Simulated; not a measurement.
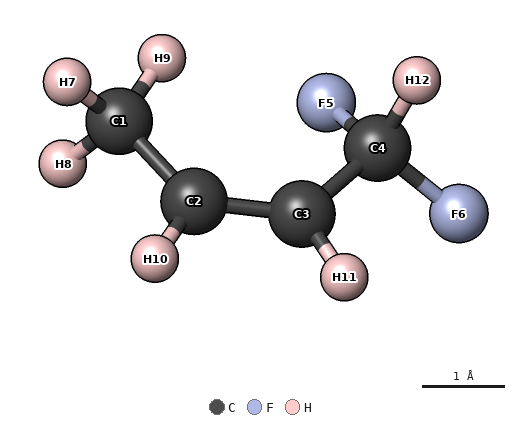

C$_{4}$H$_{6}$F$_{2}$, before the relaxation. A ball-and-stick model, seen from a free direction.

The start comes from PBE-D4/def2-SVP.

The calculation used an electronic-structure code, RKS PBE0-D4/def2-TZVP.

Input file:
```yaml
crystal:
  periodic: [false, false, false]
  atoms:
    - {symbol: C, position_ang: [-0.046968, 0.054486, -1.673305]}
    - {symbol: C, position_ang: [0.873166, 0.205341, -0.499879]}
    - {symbol: C, position_ang: [0.599317, 0.097277, 0.816275]}
    - {symbol: C, position_ang: [-0.709679, -0.249485, 1.467225]}
    - {symbol: F, position_ang: [-1.792229, 0.116856, 0.704288]}
    - {symbol: F, position_ang: [-0.806485, 0.404809, 2.669444]}
    - {symbol: H, position_ang: [0.405566, -0.614307, -2.435147]}
    - {symbol: H, position_ang: [-0.188525, 1.036823, -2.175746]}
    - {symbol: H, position_ang: [-1.045499, -0.328281, -1.399339]}
    - {symbol: H, position_ang: [1.920790, 0.450690, -0.754805]}
    - {symbol: H, position_ang: [1.418886, 0.224104, 1.543659]}
    - {symbol: H, position_ang: [-0.810241, -1.343415, 1.676731]}
basis:
  gaussian: {orbitals: def2-TZVP}
hamiltonian: {xc: pbe0, dispersion: d4}
relax: {f_tol: 0.005, max_steps: 150}
```

What does the optimiser find from here?

The atom that moves furthest after the best rigid fit is F6 (1.61 Å). By element the largest moves are F 1.61 Å, H 1.45 Å, C 0.25 Å. Among the contacts that change: C4–H12 1.118 → 1.092 Å, C2–C3 1.349 → 1.328 Å, C3–C4 1.502 → 1.483 Å, C1–H7 1.110 → 1.094 Å. Among the angles between lasting bonds that change: C3–C4–F5 112.6° → 110.0°, C2–C3–C4 128.2° → 125.8°, C3–C4–H12 112.7° → 114.8°. Among other motions, groups turn about C3–C4 by about 95°. The energy falls by 12.2 kJ/mol in 33 accepted moves (36 points after the start). Largest force component: 0.71 eV/Å at the start, 0.0048 eV/Å at the end. The line search rejected the trial steps at points 16, 19, 31 of the run, counted from 0. The run took about 8 core-minutes on a shared host.

History of the run:

```tsv
step	E − E(0), kJ/mol	largest force component, eV/Å	note
0	0.00	0.7066	
1	-5.29	0.2024	
2	-5.72	0.0841	
3	-5.79	0.0377	
4	-5.82	0.0220	
5	-5.90	0.0482	
6	-5.96	0.1358	
7	-6.04	0.1557	
8	-6.19	0.2366	
9	-6.32	0.2272	
10	-6.39	0.4644	
11	-6.54	0.4148	
13	-7.64	0.1335	
14	-7.94	0.0884	
15	-8.10	0.0842	
17	-8.44	0.0628	
18	-8.80	0.1493	
20	-9.08	0.1177	
21	-9.35	0.1001	
22	-9.47	0.3350	
24	-10.35	0.0621	
25	-10.65	0.2937	
26	-10.91	0.3714	
28	-11.84	0.0527	
29	-11.99	0.1177	
31	-12.09	0.0983	rejected
32	-12.17	0.0269	
33	-12.20	0.0113	
35	-12.21	0.0083	
36	-12.21	0.0048
```

Final geometry:

```xyz
12

C     0.0309   -0.1724   -1.6394
C     0.8400    0.3216   -0.4910
C     0.5182    0.3356    0.7975
C    -0.7551   -0.1537    1.3786
F    -1.3771    0.8545    2.0539
F    -0.5042   -1.1317    2.2950
H     0.5725   -0.9606   -2.1708
H    -0.1312    0.6340   -2.3609
H    -0.9422   -0.5675   -1.3513
H     1.8173    0.7189   -0.7559
H     1.2154    0.7304    1.5303
H    -1.4663   -0.5543    0.6535
```

After the run, drawn alike:

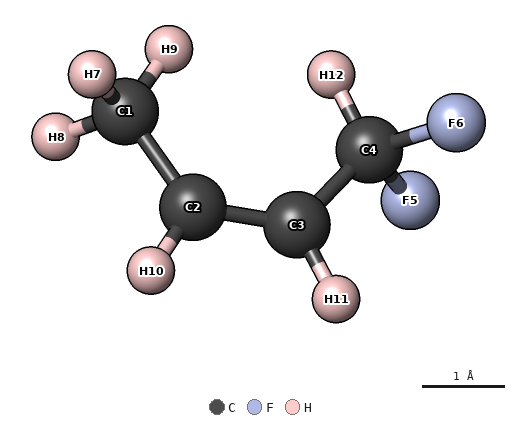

Hardware: 4 threads of Intel Xeon Platinum 8259CL. The machine was shared, and the program was a development build.
